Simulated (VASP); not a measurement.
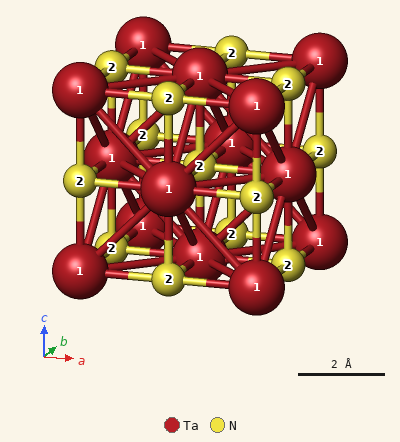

Fig. 1: The input geometry (ball-and-stick view of the cell 4 times as large as that of the calculation, set on its symmetry axes, seen slightly off an axis; atoms are numbered from 1 in the order of the input). Near neighbours in the crystal (not all of them lie inside the picture): Ta has 6 N at 2.19 Å and 12 Ta at 3.10 Å; N has 6 Ta at 2.19 Å.

**Run report: TaN, geometry relaxation (part 1 of 2)**

TaN (Fm-3m, 2 atoms in the cell), computed with Kohn-Sham DFT of a periodic cell, PBEsol, VASP PAW PBE potentials, recommended, no spin polarisation (VASP 6.6.1).

The structure was built on a prototype by a generator; it need not be a known phase.

## INCAR
```
SYSTEM = TaN
PREC = Accurate ; ENCUT = 600
EDIFF = 1E-6 ; ISMEAR = 1
SIGMA = 0.1 ; LREAL = .False.
LASPH = .True. ; NELM = 120
ALGO = Normal ; ISIF = 3
LWAVE = .False. ; LCHARG = .False.
GGA = PS ; IBRION = 2
NSW = 60 ; EDIFFG = -0.005
```

## KPOINTS
```
regular mesh
0
Gamma
  16 16 16
  0 0 0
```

## POSCAR
```
TaN
1.0
    0.0000000000      2.1950000000      2.1950000000
    2.1950000000      0.0000000000      2.1950000000
    2.1950000000      2.1950000000      0.0000000000
Ta N
1 1
Direct
    0.0000000000      0.0000000000      0.0000000000
    0.5000000000      0.5000000000      0.5000000000
```

Launch command:
```bash
cat potpaw_PBE.64/Ta_pv/POTCAR potpaw_PBE.64/N/POTCAR > POTCAR
mpirun -np 1 vasp_std > vasp.out
```

## OSZICAR
```
N       E                     dE             d eps       ncg     rms          rms(c)
DAV:   1     0.105293391295E+03    0.10529E+03   -0.98961E+03  3480   0.155E+03
DAV:   2    -0.214344732321E+02   -0.12673E+03   -0.12105E+03  4180   0.372E+02
DAV:   3    -0.259516184088E+02   -0.45171E+01   -0.44048E+01  4380   0.692E+01
DAV:   4    -0.260028719606E+02   -0.51254E-01   -0.51065E-01  3944   0.708E+00
DAV:   5    -0.260035075721E+02   -0.63561E-03   -0.63544E-03  4516   0.622E-01    0.246E+01
DAV:   6    -0.233414266354E+02    0.26621E+01   -0.10901E+01  4136   0.323E+01    0.105E+01
DAV:   7    -0.232476998381E+02    0.93727E-01   -0.43271E-01  3768   0.625E+00    0.692E+00
DAV:   8    -0.232143775632E+02    0.33322E-01   -0.13860E-01  4284   0.372E+00    0.110E+00
DAV:   9    -0.232101194484E+02    0.42581E-02   -0.19423E-02  4028   0.118E+00    0.333E-01
DAV:  10    -0.232099829433E+02    0.13651E-03   -0.16837E-03  4080   0.428E-01    0.147E-01
DAV:  11    -0.232098859612E+02    0.96982E-04   -0.27008E-04  4144   0.141E-01    0.174E-02
DAV:  12    -0.232098861210E+02   -0.15985E-06   -0.10636E-05  3732   0.324E-02    0.255E-03
DAV:  13    -0.232098859480E+02    0.17303E-06   -0.80646E-08  1948   0.288E-03
   1 F= -.23209886E+02 E0= -.23209548E+02  d E =-.232099E+02
       N       E                     dE             d eps       ncg     rms          rms(c)
DAV:   1    -0.232450410524E+02   -0.35155E-01   -0.14126E+00  3496   0.157E+01    0.236E+00
DAV:   2    -0.232126382587E+02    0.32403E-01   -0.42877E-02  3724   0.246E+00    0.966E-01
DAV:   3    -0.232038375426E+02    0.88007E-02   -0.26066E-02  3968   0.191E+00    0.171E-01
DAV:   4    -0.232039045642E+02   -0.67022E-04   -0.26202E-04  4212   0.196E-01    0.814E-02
DAV:   5    -0.232039312968E+02   -0.26733E-04   -0.64085E-05  4412   0.831E-02    0.143E-02
DAV:   6    -0.232039329877E+02   -0.16909E-05   -0.22867E-06  3728   0.168E-02    0.572E-03
DAV:   7    -0.232039326575E+02    0.33019E-06   -0.38878E-07  1800   0.617E-03
   2 F= -.23203933E+02 E0= -.23203608E+02  d E =0.595329E-02
       N       E                     dE             d eps       ncg     rms          rms(c)
DAV:   1    -0.232315753476E+02   -0.27642E-01   -0.71105E-01  3500   0.113E+01    0.166E+00
DAV:   2    -0.232154332290E+02    0.16142E-01   -0.21375E-02  3716   0.171E+00    0.679E-01
DAV:   3    -0.232110983310E+02    0.43349E-02   -0.13106E-02  3988   0.133E+00    0.112E-01
DAV:   4    -0.232111253630E+02   -0.27032E-04   -0.13065E-04  4212   0.135E-01    0.511E-02
DAV:   5    -0.232111302288E+02   -0.48658E-05   -0.30839E-05  4404   0.557E-02    0.101E-02
DAV:   6    -0.232111300292E+02    0.19957E-06   -0.19218E-06  3464   0.144E-02
   3 F= -.23211130E+02 E0= -.23210796E+02  d E =-.124408E-02
```

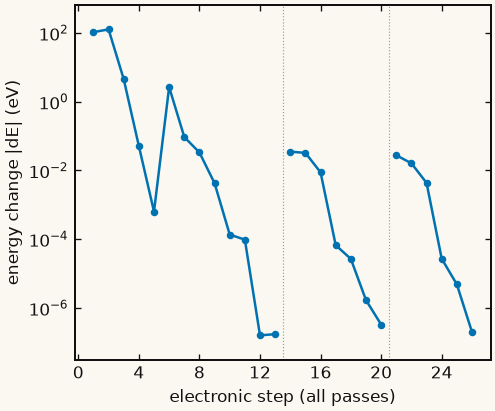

Fig. 2: Convergence of the self-consistent field: energy change |dE| against the electronic step. Each stretch between dotted lines is the SCF of one geometry step of a relaxation. The 3 ionic steps take 6 to 13 electronic steps each. The density is held fixed in the first few steps, and dE rises again when its update begins.

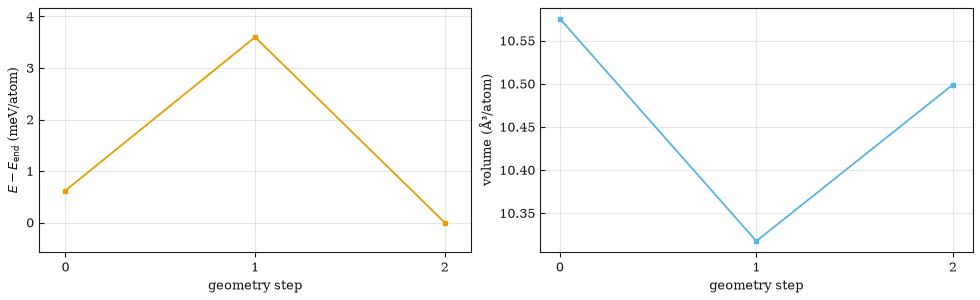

Fig. 3: Progress of the relaxation, step by step (steps are counted from 0). The atoms keep their places relative to the cell (all moves are under 0.005 Å). Cell: a = b = c 4.390 → 4.379 Å (−0.2 %). Volume −0.7 %. Distances before and after: Ta1–Ta1 3.104 → 3.097 Å, Ta1–N2 2.195 → 2.190 Å. The space group stays Fm-3m (No. 225). After 2 geometry steps the energy has fallen by 0.6 meV per atom. All forces vanish by symmetry, so only the cell relaxes. (Atoms are counted from 1 in the order of the input.)

## Parts of OUTCAR
```
SYSTEM = TaN
   PREC = Accurate
   ENCUT = 600
   EDIFF = 1E-6
   ISMEAR = 1
   LREAL = .False.
   LASPH = .True.
   NELM = 120
   ISIF = 3
   GGA = PS
   IBRION = 2
   NSW = 60
   EDIFFG = -0.005

 ion  position               nearest neighbor table
   1  0.000  0.000  0.000-   2 2.19   2 2.19   2 2.19   2 2.19   2 2.19   2 2.19
   2  0.500  0.500  0.500-   1 2.19   1 2.19   1 2.19   1 2.19   1 2.19   1 2.19

  LATTYP: Found a face centered cubic cell.
 ALAT       =     4.3900000000

  Lattice vectors:

 A1 = (   0.0000000000,   2.1950000000,   2.1950000000)
 A2 = (   2.1950000000,   0.0000000000,   2.1950000000)
 A3 = (   2.1950000000,   2.1950000000,   0.0000000000)

Analysis of symmetry for initial positions (statically):
=====================================================================
 Subroutine PRICEL returns:
 Original cell was already a primitive cell.

 Routine SETGRP: Setting up the symmetry group for a
 face centered cubic supercell.

 Subroutine GETGRP returns: Found 48 space group operations
 (whereof 48 operations were pure point group operations)
 out of a pool of 48 trial point group operations.

The static configuration has the point symmetry O_h .

Analysis of symmetry for dynamics (positions and initial velocities):
=====================================================================
 Subroutine PRICEL returns:
 Original cell was already a primitive cell.

 Routine SETGRP: Setting up the symmetry group for a
 face centered cubic supercell.

 Subroutine GETGRP returns: Found 48 space group operations
 (whereof 48 operations were pure point group operations)
 out of a pool of 48 trial point group operations.

The dynamic configuration has the point symmetry O_h .

 Subroutine INISYM returns: Found 48 space group operations
 (whereof 48 operations are pure point group operations),
 and found     1 'primitive' translations

----------------------------------------------------------------------------------------

                                     Primitive cell

  volume of cell :      21.1511

  direct lattice vectors                    reciprocal lattice vectors
     0.000000000  2.195000000  2.195000000    -0.227790433  0.227790433  0.227790433
     2.195000000  0.000000000  2.195000000     0.227790433 -0.227790433  0.227790433
     2.195000000  2.195000000  0.000000000     0.227790433  0.227790433 -0.227790433

  length of vectors
     3.104198769  3.104198769  3.104198769     0.394544603  0.394544603  0.394544603

  position of ions in fractional coordinates (direct lattice)
     0.000000000  0.000000000  0.000000000
     0.500000000  0.500000000  0.500000000

  ion indices of the primitive-cell ions
   primitive index   ion index
                 1           1
                 2           2

----------------------------------------------------------------------------------------

 KPOINTS: regular mesh

Automatic generation of k-mesh.
 Grid dimensions read from file:
 generate k-points for:   16   16   16

 Generating k-lattice:

  Cartesian coordinates                     Fractional coordinates (reciprocal lattice)
    -0.014236902  0.014236902  0.014236902     0.062500000  0.000000000  0.000000000
     0.014236902 -0.014236902  0.014236902     0.000000000  0.062500000  0.000000000
     0.014236902  0.014236902 -0.014236902     0.000000000  0.000000000  0.062500000

  Length of vectors
     0.024659038  0.024659038  0.024659038

  Shift w.r.t. Gamma in fractional coordinates (k-lattice)
     0.000000000  0.000000000  0.000000000

 Subroutine IBZKPT returns following result:
 ===========================================

 Found    145 irreducible k-points:

 Following reciprocal coordinates:
            Coordinates               Weight
  0.000000  0.000000  0.000000      1.000000
  0.062500  0.000000  0.000000      8.000000
  0.125000  0.000000  0.000000      8.000000
  0.187500  0.000000  0.000000      8.000000
  0.250000  0.000000  0.000000      8.000000
  0.312500  0.000000  0.000000      8.000000
  0.375000  0.000000  0.000000      8.000000
  0.437500  0.000000  0.000000      8.000000
  0.500000  0.000000  0.000000      4.000000
  0.062500  0.062500  0.000000      6.000000
  0.125000  0.062500  0.000000     24.000000
  0.187500  0.062500  0.000000     24.000000
  0.250000  0.062500  0.000000     24.000000
  0.312500  0.062500  0.000000     24.000000
  0.375000  0.062500  0.000000     24.000000
  0.437500  0.062500  0.000000     24.000000
  0.500000  0.062500  0.000000     24.000000
 -0.437500  0.062500  0.000000     24.000000
 -0.375000  0.062500  0.000000     24.000000
 -0.312500  0.062500  0.000000     24.000000
 -0.250000  0.062500  0.000000     24.000000
 -0.187500  0.062500  0.000000     24.000000
 -0.125000  0.062500  0.000000     24.000000
 -0.062500  0.062500  0.000000     12.000000
 [... further k-points ...]
   k-points           NKPTS =    145   k-points in BZ     NKDIM =    145   number of bands    NBANDS=     12
   number of dos      NEDOS =    301   number of ions     NIONS =      2
   total plane-waves  NPLWV =  21952
   dimension x,y,z NGX =    28 NGY =   28 NGZ =   28
   dimension x,y,z NGXF=    56 NGYF=   56 NGZF=   56
   ions per type =               1   1
   NGX,Y,Z   is equivalent  to a cutoff of  15.00, 15.00, 15.00 a.u.
   NGXF,Y,Z  is equivalent  to a cutoff of  29.99, 29.99, 29.99 a.u.
 SYSTEM =  TaN
   PREC   = accura    normal or accurate (medium, high low for compatibility)
   ISTART =      0    job   : 0-new  1-cont  2-samecut
   ICHARG =      2    charge: 1-file 2-atom 10-const
   ISPIN  =      1    spin polarized calculation?
   LNONCOLLINEAR =      F non collinear calculations
   LSORBIT =      F    spin-orbit coupling
   LASPH  =      T    aspherical Exc in radial PAW
   ENCUT  =  600.0 eV  44.10 Ry    6.64 a.u.   6.20  6.20  6.20*2*pi/ulx,y,z
   NELM   =    120;   NELMIN=  2; NELMDL= -5     # of ELM steps
   EDIFF  = 0.1E-05   stopping-criterion for ELM
   LREAL  =      F    real-space projection
   EDIFFG = -.5E-02   stopping-criterion for IOM
   NSW    =     60    number of steps for IOM
   IBRION =      2    ionic relax: 0-MD 1-quasi-New 2-CG
   NFREE  =      1    steps in history (QN), initial steepest desc. (CG)
   ISIF   =      3    stress and relaxation
   ISYM   =      2    0-nonsym 1-usesym 2-fastsym
   POTIM  = 0.5000    time-step for ionic-motion
   TEBEG  =    0.0;   TEEND  =   0.0 temperature during run
   PSTRESS=    0.0 pullay stress
   NELECT =      16.0000    total number of electrons
   NUPDOWN=      -1.0000    fix difference up-down
   EMIN   =  10.00;   EMAX   =-10.00  energy-range for DOS
   EFERMI =   0.00;   METHOD = LEGACY
   ISMEAR =     1;   SIGMA  =   0.10  broadening in eV -4-tet -1-fermi 0-gaus
   EFERMI_NEDOS =   21; number of points for ismear=-14 and -15
   IALGO  =     38    algorithm
   IMIX   =      4    mixing-type and parameters
     AMIX     =   0.40;   BMIX     =  1.00
     AMIX_MAG =   1.60;   BMIX_MAG =  1.00
  volume/ion in A,a.u.               =      10.58        71.37
  Fermi-wavevector in a.u.,A,eV,Ry     =   1.491662  2.818832 30.273701  2.225054
  Thomas-Fermi vector in A             =   2.604288
   LORBIT       =      0    0 simple, 1 ext, 2 COOP (PROOUT), +10 PAW based schemes
   GGA     = PS    functional components
   LHFCALC =     F    Hartree Fock is set to
   AEXX    =    0.0000 exact exchange contribution
   IVDW    =     0    specifies the selected vdW correction
   LEPSILON=     F    determine dielectric tensor
   LRPA    =     F    only Hartree local field effects (RPA)
 conjugate gradient relaxation of ions
 non-spin polarized calculation
 Methfessel and Paxton  Order N= 1 SIGMA  =   0.10
  energy-cutoff  :      600.00
  volume of cell :       21.15
 maximum number of plane-waves:       725
 NGX is ok and might be reduce to    28
   NGX = 13   NGY = 13   NGZ = 13

--------------------------------------- Ionic step        1  -------------------------------------------
```

The PBEsol cell relaxation behind this (2 atoms in its input) took 42 s (wall time) on one MPI rank of Intel Xeon 6975P-C (Granite Rapids). The host was shared with other jobs.
